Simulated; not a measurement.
## What CdAgCl3 (model cell, started as cubic perovskite with Cd in the octahedra) distorts into

Wanted: the energy along a soft mode of CdAgCl3 (model cell, started as cubic perovskite with Cd in the octahedra) and the structure at the end.

Calculated with an electronic-structure code; DFT PBEsol, scalar-relativistic, plane waves, PAW.

The structure was built from a prototype and need not be the compound's stable phase.

## 1. The starting structure

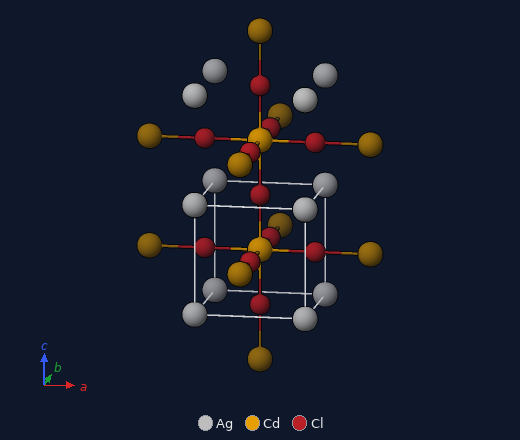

Start, viewed slightly off an axis; silver light grey, cadmium orange, chlorine red. 1×1×2 cells are drawn. Some periodic images of atoms are drawn too.

## 2. Phonons on a q mesh

The cell comes from relaxations at this level that are not shown. Stability and thermal properties need the whole zone. Linear response on a 2×2×2 q mesh gives force constants as far as a supercell of that size would, and the tensors from the zone-centre run are typed in so that the long-range dipole term is interpolated apart.

input.yaml

```yaml
crystal:
  lattice:
    - [5.0585249677, 0.0, 0.0]
    - [0.0, 5.0585249677, 0.0]
    - [0.0, 0.0, 5.0585249677]
  atoms:
    - { symbol: Ag, position: [0.0, 0.0, 0.0] }
    - { symbol: Cd, position: [0.5, 0.5, 0.5] }
    - { symbol: Cl, position: [0.5, 0.5, 0.0] }
    - { symbol: Cl, position: [0.5, 0.0, 0.5] }
    - { symbol: Cl, position: [0.0, 0.5, 0.5] }
kpoints:
  mp_grid: { grid: [6, 6, 6] }
hamiltonian:
  xc: pbesol
scf:
  occupations: { method: fixed }
output:
  eigenvalues: true
phonons:
  method: dfpt
  qmesh: [2, 2, 2]
  temperatures: { t_max: 1000, t_step: 50 }
  qpath:
    path:
      - [[0.0, 0.0, 0.0], [0.0, 0.5, 0.0], [0.5, 0.5, 0.0], [0.0, 0.0, 0.0], [0.5, 0.5, 0.5], [0.0, 0.5, 0.0]]
      - [[0.5, 0.5, 0.5], [0.5, 0.5, 0.0]]
    npoints: 10
  non_analytic_term:
    high_frequency_dielectric_tensor: [[4.1296, 0.0, 0.0], [0.0, 4.1296, 0.0], [0.0, 0.0, 4.1296]]
    born_effective_charges:
      - { species: Ag, tensor: [[1.745, 0.0, 0.0], [0.0, 1.745, 0.0], [0.0, 0.0, 1.745]] }
      - { species: Cd, tensor: [[2.5865, 0.0, 0.0], [0.0, 2.5865, 0.0], [0.0, 0.0, 2.5865]] }
      - { species: Cl, tensor: [[-1.1142, 0.0, 0.0], [0.0, -1.1142, 0.0], [0.0, 0.0, -2.1031]] }
      - { species: Cl, tensor: [[-1.1142, 0.0, 0.0], [0.0, -2.1031, 0.0], [0.0, 0.0, -1.1142]] }
      - { species: Cl, tensor: [[-2.1031, 0.0, 0.0], [0.0, -1.1142, 0.0], [0.0, 0.0, -1.1142]] }
    source: "zone-centre run at this cell"
```

The run is started by

```sh
> dft run input.yaml --threads 8 --pin off --max-ram 14336MiB --backend cpu --events-out ev --progress --plain --runs-dir out
```

Numbers of over 12 decimals in the logs are rounded to 6 here.

Output:

```text
Engine: dft, aarch64-unknown-linux-gnu
Pseudopotentials: kind: paw
Pseudopotential: Ag, paw, valence charge 19, recommended cutoff 420 eV (normal), Ag.paw
Pseudopotential: Cd, paw, valence charge 20, recommended cutoff 420 eV (normal), Cd.paw
Pseudopotential: Cl, paw, valence charge 7, recommended cutoff 420 eV (normal), Cl.paw
Functional definition: PBEsol
  exchange = pbesol_x
  correlation = pbesol_c
Crystal: 5 atoms, lattice volume = 129.441 Å³
Basis set: ecut = 420 eV, 2517 PW (Γ), exchange–correlation on 72×72×72 points (8 copies of the dense FFT grid, shifted against one another)
Bands: 36, of which v1, the nominal top of the filled ones, is band 30 counted from 1 (29 counted from 0)
Symmetry: 48 space group operations
k-points: 20 of 216
Non-local potential: Ag, projectors of the file, l = 0: 3, l = 1: 2, l = 2: 2, l = 3: 1
Non-local potential: Cd, projectors of the file, l = 0: 3, l = 1: 2, l = 2: 2, l = 3: 1
Non-local potential: Cl, projectors of the file, l = 0: 2, l = 1: 2, l = 2: 2
PAW form: soft (Blöchl's): semilocal exchange-correlation on the pseudo side does not see the compensation charge
PAW frozen core: Ag, regenerated for the run's functional, and the local potential with it (the file was generated under x = pbe(κ = 0.804, μ = 0.219515), c = pbe(β = 0.066725))
PAW frozen core: Cd, regenerated for the run's functional, and the local potential with it (the file was generated under x = pbe(κ = 0.804, μ = 0.219515), c = pbe(β = 0.066725))
PAW frozen core: Cl, regenerated for the run's functional, and the local potential with it (the file was generated under x = pbe(κ = 0.804, μ = 0.219515), c = pbe(β = 0.066725))
PAW one-centre angular grid: Ag, 590 points (default); XC on 64 Gauss nodes
PAW one-centre angular grid: Cd, 590 points (default); XC on 64 Gauss nodes
PAW one-centre angular grid: Cl, 110 points (default); XC on 64 Gauss nodes
Initial density: superposition of atomic densities (neutral atoms: chi_scale 0, normalization atom), corrected by the library's trained network
Initial wavefunctions: pseudopotential atomic-orbital guess
Functional: x = pbesol(κ = 0.804, μ = 0.123457), c = pbesol(β = 0.046)
SCF iter   1: F=—  HF=-18890.973292 eV  |F-HF|=—  |Δ(HF+E_count)|=         —  Δρ=5.07e-3  dr2=4.12e-2  ethr=1.77e-3  ⟨swp⟩=4.6  Hψ=2449  notcnv=0  defer=70
preconditioner: auto → Resta (q_TF=auto, 2.400 Å⁻¹)  ε∞=5.2  [insulator: Δε(μ)=1.115 eV  Ē_g=10.538 eV  n_scr=26 (ndim 8)  ℏωp=21.6 eV  f_vac=0.057  ε∞_Penn≈5.2]
SCF iter   2: F=—  HF=-18890.962724 eV  |F-HF|=—  |Δ(HF+E_count)|=   1.06e-2  Δρ=2.03e-3  dr2=7.20e-3  ethr=6.87e-5  ⟨swp⟩=2.0  Hψ=1144  notcnv=0  defer=76
SCF iter   3: F=—  HF=-18890.960871 eV  |F-HF|=—  |Δ(HF+E_count)|=   1.85e-3  Δρ=5.99e-4  dr2=6.78e-4  ethr=1.20e-5  ⟨swp⟩=2.0  Hψ=1145  notcnv=0  defer=76
SCF iter   4: F=—  HF=-18890.960815 eV  |F-HF|=—  |Δ(HF+E_count)|=   5.66e-5  Δρ=2.35e-4  dr2=8.32e-5  ethr=1.13e-6  ⟨swp⟩=2.0  Hψ=889  notcnv=0  defer=62
SCF iter   5: F=—  HF=-18890.960830 eV  |F-HF|=—  |Δ(HF+E_count)|=   1.55e-5  Δρ=4.69e-5  dr2=2.88e-6  ethr=1.39e-7  ⟨swp⟩=2.0  Hψ=1070  notcnv=0  defer=29
SCF iter   6: F=—  HF=-18890.960849 eV  |F-HF|=—  |Δ(HF+E_count)|=   1.82e-5  Δρ=2.09e-5  dr2=4.89e-7  ethr=4.80e-9  ⟨swp⟩=2.0  Hψ=1218  notcnv=0  defer=26
SCF iter   7: F=—  HF=-18890.960848 eV  |F-HF|=—  |Δ(HF+E_count)|=   6.48e-8  Δρ=4.54e-6  dr2=2.99e-8  ethr=8.15e-10  ⟨swp⟩=2.1  Hψ=1177  notcnv=0  defer=26
SCF iter   8: F=—  HF=-18890.960848 eV  |F-HF|=—  |Δ(HF+E_count)|=   1.69e-8  Δρ=1.01e-6  dr2=1.02e-9  ethr=4.98e-11  ⟨swp⟩=2.0  Hψ=1094  notcnv=0  defer=26
SCF iter   9: F=—  HF=-18890.960848 eV  |F-HF|=—  |Δ(HF+E_count)|=  9.24e-10  Δρ=2.46e-7  dr2=7.32e-11  ethr=1.70e-12  ⟨swp⟩=2.0  Hψ=1029  notcnv=0  defer=26
SCF iter  10: F=-18890.960848 eV  HF=-18890.960848 eV  |F-HF|=3.64e-12  |Δ(HF+E_count)|=  8.37e-11  Δρ=4.98e-8  dr2=4.28e-12  ethr=1.00e-12  ⟨swp⟩=12.2  Hψ=3836  notcnv=0
SCF 1 converged in 10 iterations: F = -18890.960848 eV  dr2 = 4.28e-12
  greatest PAW one-centre occupation: 1.000 electrons in one spin orbital (limit 2), on the Ag atom at site 0 (counted from 0), in its partial waves of l = 0
NSCF: frozen V_eff on 20 k-points
NSCF: frozen V_eff on 64 k-points
DFPT response loops at q = (0, 0, 0) (fractional): preconditioner auto → Resta (q_TF=auto, 2.400 Å⁻¹)  ε∞=7.3 (no band partly filled); β = 1.00, the filter's whole step (`scf.mixing.beta` (0.50) is not read by the response loops at its default; to damp them type it under 1.00, their step now; it binds the ground state too); Broyden in place of MSR1
NSCF: frozen V_eff on 128 k-points
DFPT response loops at q = (0, 0, -0.5) (fractional): mixed as the last ones told, above
NSCF: frozen V_eff on 128 k-points
DFPT response loops at q = (0, -0.5, -0.5) (fractional): mixed as the last ones told, above
NSCF: frozen V_eff on 128 k-points
DFPT response loops at q = (-0.5, -0.5, -0.5) (fractional): mixed as the last ones told, above
SCF converged after 10 iterations
Free energy (F): -18890.960848 eV
Harris-Foulkes:  -18890.960848 eV  (|F-HF|=3.64e-12)
Internal energy: -18890.960848 eV  (E = F + TS)
E sigma→0 (E₀):  -18890.960848 eV
Fermi energy:    4.457435 eV
--- Per-component energies (eV) ---
  E_band       = -1006.738683
  E_kinetic    = 1514.097642
  E_local      = -8257.483140  (includes V_loc(G=0)·N_el)
  E_nonlocal   = 214.090261
  E_hartree    = 3643.578405
  E_xc         = -671.265440
  E_vxc        = -811.677792  (∫ρ·V_xc dr)
  E_paw        = -9780.526086  (= ΣΔE_a)
  E_vpaw       = -952.923068  (= ΣTr[D̂ρ^β])
  E_aug_tail   = 0.000598  (compensation charges beyond the density's cutoff)
  E_ewald      = -5554.353083
  E_core_change = 0.899995  (= ΣΔE_core)
  E_smearing   = -0.000000  (= −TS)
  E_closure    = 0.000000  (closes the sum)
  Σ components = -18890.960848   (vs F -18890.960848, Δ=0.00e0)
--- Band table (eV; the first three rows and the last of 20) ---
  k-point 0: bands = [... 26 lower, 3.2720, 3.3914, 3.3914, 3.3914, 5.5780, 6.3164, 12.5729, 12.5729, ... 2 higher]
  k-point 1: bands = [... 26 lower, 3.2675, 3.3085, 3.4050, 3.4050, 5.9409, 6.8926, 11.4883, 12.3735, ... 2 higher]
  k-point 2: bands = [... 26 lower, 3.1580, 3.3689, 3.5063, 3.5063, 6.6668, 8.2456, 10.2265, 11.8653, ... 2 higher]
  k-point 19: bands = [... 26 lower, 3.9810, 3.9810, 4.4574, 4.4574, 6.0540, 10.7709, 10.7709, 10.7709, ... 2 higher]
--- Phonons (Γ-DFPT): 4 representative perturbations + reference (Σ response iterations 12) ---
  ASR residual: 4.514e-5 → 0.000e0 eV/Å²; symmetrization residual: 1.368e-5 eV/Å²
  ASR residual per site (eV/Å²): 4.12e-5 4.51e-5 1.80e-5 1.80e-5 1.80e-5
  Γ frequencies (cm⁻¹): -94.62 -94.62 -94.62 -86.85 -86.85 -86.85 0.00 0.00 0.00 51.13 51.13 51.13 292.66 292.66 292.66
--- Phonons (arbitrary-q DFPT): 4 irreducible q on the 2×2×2 mesh ---
  q = [0.0000, 0.0000, 0.0000] (star 1, of the zone-centre solve; hermiticity 2.93e-6, symmetrization 4.27e-12): -94.62 -94.62 -94.62 -86.85 -86.85 -86.85 -0.00 -0.00 0.00 51.13 51.13 51.13 292.66 292.66 292.66
  q = [0.0000, 0.0000, -0.5000] (star 3, 9 solved perturbations in 504 linear systems a pass and spin channel, the states on 64 of 216 k-point pairs; hermiticity 2.47e-6, symmetrization 4.14e-12): -86.84 -86.84 -81.79 -79.87 -79.87 -28.81 16.98 16.98 46.81 46.81 69.36 145.88 288.47 292.50 292.50
  q = [0.0000, -0.5000, -0.5000] (star 3, 9 solved perturbations in 504 linear systems a pass and spin channel, the states on 64 of 216 k-point pairs; hermiticity 5.69e-6, symmetrization 9.85e-13): -125.82 -89.39 -89.39 -68.00 -68.00 -55.24 53.14 55.16 55.16 93.82 145.77 145.77 198.83 292.75 315.49
  q = [-0.5000, -0.5000, -0.5000] (star 1, 4 solved perturbations in 184 linear systems a pass and spin channel, the states on 64 of 216 k-point pairs; hermiticity 1.36e-6, symmetrization 6.11e-12): -126.08 -126.08 -126.08 -79.24 -79.24 -79.24 99.06 99.06 99.06 145.80 145.80 145.80 198.13 198.13 336.03
  sum rule: each row above includes the acoustic sum rule's correction from the zone centre's row sums; it moved no ω² by more than (0.37 cm⁻¹)²
  mesh force constants: q→R imaginary residual 4.13e-18; ASR residual 4.514e-5 → 0.000e0 eV/Å²; symmetrization residual 7.994e-15 eV/Å²
  interpolated dispersion: 63 rows × 15 modes
  density of states and harmonic sums: on the 12×12×12 q-mesh, interpolated from the force constants of a 2×2×2 supercell (with the dipole–dipole term of supplied tensors)
  largest difference from the sums on the solved wave vectors: F 7.91e-3 eV, S 3.50e-5 and C_V 2.55e-5 eV/K
  zero-point energy: 0.081868 eV/cell   skipped modes (ω ≤ 0): 514, of them read as no rigid motion or as one in doubt: 511 (6.076e0 modes/cell left out, lowest -126.08 cm⁻¹)   left out of the sums: 4.05e-1 of the cell's modes: C_V's classical limit lies that fraction below 3 k_B per atom; for a crystal, a wire or a layer, F and S can be off by more, and a phonons.interpolated_qmesh denser along its periods is the remedy for the sampling
```

Elapsed: 69 s, on 8 threads of Arm Neoverse V2, shared host; peak memory 1.2 GiB; 8.7 min of CPU time.

This step gave:

```
gap on the k-mesh                                       : 1.121 eV
volume per atom                                         : 25.89 Å³
sum-rule residual before enforcement                    : 4.51e-5 eV/Å²
lowest frequency on the path                            : -126.1 cm⁻¹
point group                                             : m-3m
highest frequency on the path or at a solved wavevector : 336.0 cm⁻¹
highest optical mode at the zone centre (no LO-TO term) : 292.7 cm⁻¹
lowest optical zone-centre mode                         : -94.62 cm⁻¹
lowest mode on the q mesh (acoustic modes at Γ apart)   : -126.1 cm⁻¹
```

Frequencies (cm⁻¹) solved at each irreducible wavevector; negative means imaginary. Frequencies by wavevector, by row:

| q in reciprocal lattice units | star | mode 1 | mode 2 | mode 3 | mode 4 | mode 13 | mode 14 | mode 15 |
| --- | --- | --- | --- | --- | --- | --- | --- | --- |
| 0 0 0 | 1 | -94.6 | -94.6 | -94.6 | -86.8 | 292.7 | 292.7 | 292.7 |
| 0 0 -0.5 | 3 | -86.8 | -86.8 | -81.8 | -79.9 | 288.5 | 292.5 | 292.5 |
| 0 -0.5 -0.5 | 3 | -125.8 | -89.4 | -89.4 | -68 | 198.8 | 292.8 | 315.5 |
| -0.5 -0.5 -0.5 | 1 | -126.1 | -126.1 | -126.1 | -79.2 | 198.1 | 198.1 | 336 |

Interpolated from a 2×2×2 q mesh, with the LO-TO term (at Γ the limit along the path; where Γ stands inside the path, tables give the limit on arrival). The phonon branches at the labelled points (cm⁻¹):

| point | branch 1 | branch 2 | branch 3 | branch 4 | branch 12 | branch 13 | branch 14 | branch 15 |
| --- | --- | --- | --- | --- | --- | --- | --- | --- |
| Γ | -95 | -95 | -87 | -87 | 85 | 293 | 293 | 316 |
| X | -87 | -87 | -82 | -80 | 146 | 288 | 292 | 292 |
| M | -126 | -89 | -89 | -68 | 146 | 199 | 293 | 316 |
| Γ | -95 | -95 | -87 | -87 | 85 | 293 | 293 | 316 |
| R | -126 | -126 | -126 | -79 | 146 | 198 | 198 | 336 |
| X | -87 | -87 | -82 | -80 | 146 | 288 | 292 | 292 |
| jump to R | -126 | -126 | -126 | -79 | 146 | 198 | 198 | 336 |
| M | -126 | -89 | -89 | -68 | 146 | 199 | 293 | 316 |

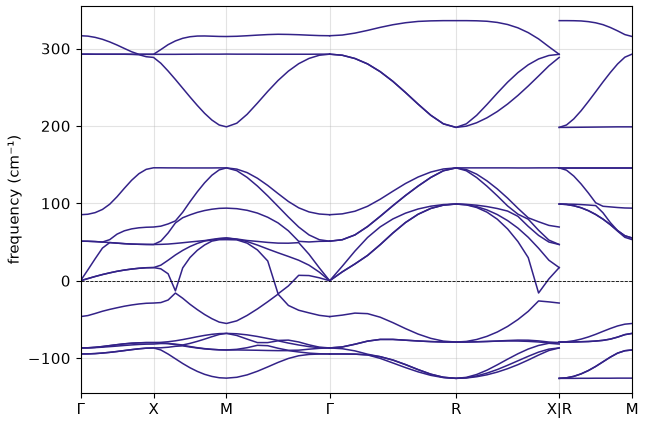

Phonon branches along the path.

Symmetry leaves 4 wavevectors to solve. The lowest mode among them, the acoustic zeros apart, lies at q = (-0.5, -0.5, -0.5) and is imaginary, 126.1i cm⁻¹, so the energy falls along it.

## 3. The mode frozen in, largest atomic shift 0 Å

The mode followed lies at q = (0, -0.5, -0.5) with frequency 125.8i cm⁻¹, one of the unstable modes though not the softest. At small amplitude the distorted cell has space group no. 127 by a symmetry search on the positions. The undistorted cell that holds it gives the zero of energy on the same k mesh.

System of this step: CdAgCl3 (model cell, started as cubic perovskite with Cd in the octahedra). It takes space group Pm-3m (No. 221, cubic). Conventional cell: a = 5.059 Å, b = 5.059 Å, c = 5.059 Å, α = 90.00°, β = 90.00°, γ = 90.00°. Ag has 12 Cl at 3.58 Å nearest. Nearest to Cd lie 6 Cl at 2.53 Å. Nearest to Cl lie 2 Cd at 2.53 Å. Nearest to Cl lie 2 Cd at 2.53 Å. Farther neighbours and most contacts between anions are not listed.

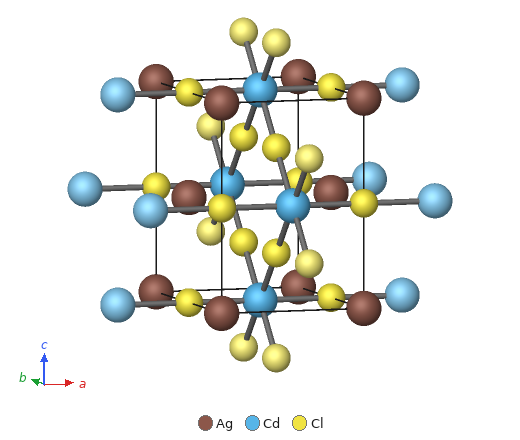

The cell of this step (silver brown, cadmium blue, chlorine yellow). Some periodic images of atoms are drawn too.

input.yaml

```yaml
crystal:
  lattice:
    - [-5.0585249677, 0.0, 0.0]
    - [0.0, -5.0585249677, -5.0585249677]
    - [0.0, -5.0585249677, 5.0585249677]
  atoms:
    - { symbol: Ag, position: [0.0, 0.5, 0.5] }
    - { symbol: Ag, position: [0.0, 0.0, 0.0] }
    - { symbol: Cd, position: [0.5, 1.0, 0.5] }
    - { symbol: Cd, position: [0.5, 0.5, 0.0] }
    - { symbol: Cl, position: [0.5, 0.25, 0.25] }
    - { symbol: Cl, position: [0.5, 0.75, 0.75] }
    - { symbol: Cl, position: [0.5, 0.25, 0.75] }
    - { symbol: Cl, position: [0.5, 0.75, 0.25] }
    - { symbol: Cl, position: [0.0, 1.0, 0.5] }
    - { symbol: Cl, position: [0.0, 0.5, 0.0] }
kpoints:
  mp_grid: { grid: [6, 4, 4] }
hamiltonian:
  xc: pbesol
scf:
  occupations: { method: gaussian, width: 0.02 }
output:
  forces: true
  stress: true
  eigenvalues: true
```

Output:

```text
[...]
Crystal: 10 atoms, lattice volume = 258.882 Å³
Basis set: ecut = 420 eV, 5013 PW (Γ), exchange–correlation on 72×96×96 points (8 copies of the dense FFT grid, shifted against one another)
Bands: 72, of which v1, the nominal top of the filled ones, is band 60 counted from 1 (59 counted from 0)
Symmetry: 32 space group operations
[...]
k-points: 24 of 96
[...]
k-point 0: bands = [... 56 lower, 3.4436, 3.4436, 4.0304, 4.4473, 5.5780, 6.3164, 7.2006, 10.7772, ... 5 higher]
  k-point 1: bands = [... 56 lower, 3.4235, 3.4706, 3.8423, 4.1240, 5.9773, 6.9300, 7.1485, 9.8410, ... 5 higher]
  k-point 2: bands = [... 56 lower, 3.4398, 3.4398, 3.7353, 3.7353, 6.7131, 6.7131, 8.2763, 8.2763, ... 5 higher]
  k-point 23: bands = [... 56 lower, 4.0303, 4.0303, 4.4473, 4.4473, 7.2006, 7.2006, 10.7772, 10.7772, ... 5 higher]
[key lines of the parts left out:]
SCF converged after 7 iterations
Free energy (F): -37781.921559 eV
Fermi energy:    5.017842 eV
P = ⅓ Tr σ = -0.0085 GPa (-0.085 kbar)
```

The job ended after 2.5 s (8 threads; peak memory 1.2 GiB; 18 s of CPU time).

Numbers from this step:

| Item | Value |
| --- | --- |
| pressure | -0.008464 GPa |
| energy from the undistorted cell | 0 meV/atom |

At this level the gap is 1.12 eV on the k-mesh of the self-consistent run, which can miss the band edges.

## 4. The mode frozen in, largest atomic shift 0.6 Å

The atoms are moved along the unstable eigenvector, the largest shift by 0.6 Å, with the cell fixed.

Edit input.yaml of step 3 so:

```diff
@@ -10,6 +10,6 @@
     - { symbol: Cd, position: [0.5, 0.5, 0.0] }
-    - { symbol: Cl, position: [0.5, 0.25, 0.25] }
-    - { symbol: Cl, position: [0.5, 0.75, 0.75] }
-    - { symbol: Cl, position: [0.5, 0.25, 0.75] }
-    - { symbol: Cl, position: [0.5, 0.75, 0.25] }
+    - { symbol: Cl, position: [0.5, 0.1906941743, 0.1906941743] }
+    - { symbol: Cl, position: [0.5, 0.8093058257, 0.8093058257] }
+    - { symbol: Cl, position: [0.5, 0.3093058257, 0.6906941743] }
+    - { symbol: Cl, position: [0.5, 0.6906941743, 0.3093058257] }
     - { symbol: Cl, position: [0.0, 1.0, 0.5] }
```

Output:

```text
[...]
Crystal: 10 atoms, lattice volume = 258.882 Å³
Basis set: ecut = 420 eV, 5013 PW (Γ), exchange–correlation on 72×96×96 points (8 copies of the dense FFT grid, shifted against one another)
Bands: 72, of which v1, the nominal top of the filled ones, is band 60 counted from 1 (59 counted from 0)
Symmetry: 16 space group operations
[...]
k-points: 24 of 96
[...]
k-point 0: bands = [... 56 lower, 3.3878, 3.7223, 3.7223, 3.9889, 5.8217, 6.7693, 7.3986, 10.1139, ... 5 higher]
  k-point 1: bands = [... 56 lower, 3.4210, 3.7269, 3.7287, 3.7847, 6.3485, 7.0101, 7.3963, 9.2215, ... 5 higher]
  k-point 2: bands = [... 56 lower, 3.5286, 3.5286, 3.7331, 3.7331, 7.0835, 7.0835, 7.9277, 7.9277, ... 5 higher]
  k-point 23: bands = [... 56 lower, 3.9179, 3.9179, 4.1501, 4.1501, 7.7126, 7.7126, 10.0905, 10.0905, ... 5 higher]
[key lines of the parts left out:]
SCF converged after 7 iterations
Free energy (F): -37782.982710 eV
Fermi energy:    5.030843 eV
P = ⅓ Tr σ = -1.9948 GPa (-19.948 kbar)
```

Wall time 2.6 s (8 threads); peak memory 1.2 GiB; 18 s of CPU time.

This step gave:

| Item | Value |
| --- | --- |
| pressure | -1.995 GPa |
| gap on the k-mesh | 1.582 eV |
| energy from the undistorted cell | -106.1 meV/atom |

The energy, extrapolated to zero smearing, is -106.11 meV/atom against the undistorted cell.

The run ends at a pressure of -1.99 GPa, with forces up to 0.60 eV/Å.

## 5. Energy along the mode, all amplitudes (two of the runs are shown above)

An imaginary frequency means negative curvature, so the energy should fall and then rise again as anharmonic terms take over.

This step gave:

* depth at the lowest point sampled: 106.1 meV/atom
* largest atomic shift at that point: 0.6 Å

The energy from the parent by largest atomic shift:

| largest atomic shift (Å) | energy from the parent (meV/atom) |
| --- | --- |
| 0.000 | 0 |
| 0.040 | -0.659 |
| 0.080 | -2.62 |
| 0.140 | -7.92 |
| 0.220 | -19.0 |
| 0.320 | -38.1 |
| 0.450 | -68.6 |
| 0.600 | -106 |

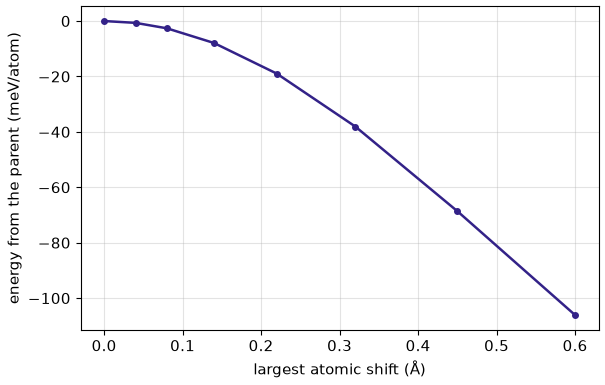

Energy from the parent against largest atomic shift.

Displacement at unit largest shift by atom:

| atom | x (Å) | y (Å) | z (Å) | size |
| --- | --- | --- | --- | --- |
| Ag1 | 0.00 | 0.00 | 0.00 | 0.00 |
| Ag2 | 0.00 | 0.00 | 0.00 | 0.00 |
| Cd3 | 0.00 | 0.00 | 0.00 | 0.00 |
| Cd4 | 0.00 | 0.00 | 0.00 | 0.00 |
| Cl5 | 0.00 | 1.00 | 0.00 | 1.00 |
| Cl6 | 0.00 | -1.00 | 0.00 | 1.00 |
| Cl7 | 0.00 | 0.00 | -1.00 | 1.00 |
| Cl8 | 0.00 | 0.00 | 1.00 | 1.00 |
| Cl9 | 0.00 | 0.00 | 0.00 | 0.00 |
| Cl10 | 0.00 | 0.00 | 0.00 | 0.00 |

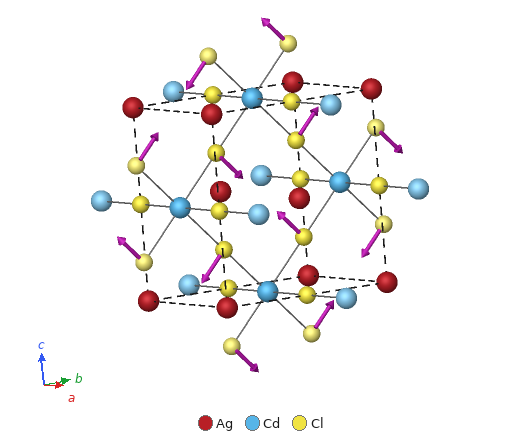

Displacement at unit largest shift as arrows, the longest 1 Å. Some periodic images of atoms are drawn too.

The lowest of the steps tried is the last one, at 0.6 Å, 106 meV/atom below the parent; the bottom of the well need not coincide with a step.

(Continued in part 2 of 3.)

[Logs are printed without paths, hosts, clocks, repeated set-up lines and the standing remarks that a program may print on its own settings, such as how far it seeks lower states.]

[Hosts, paths, dates, database ids (printed as entryN), source tags and the programs' standing remarks are cut or masked in the printed files.]
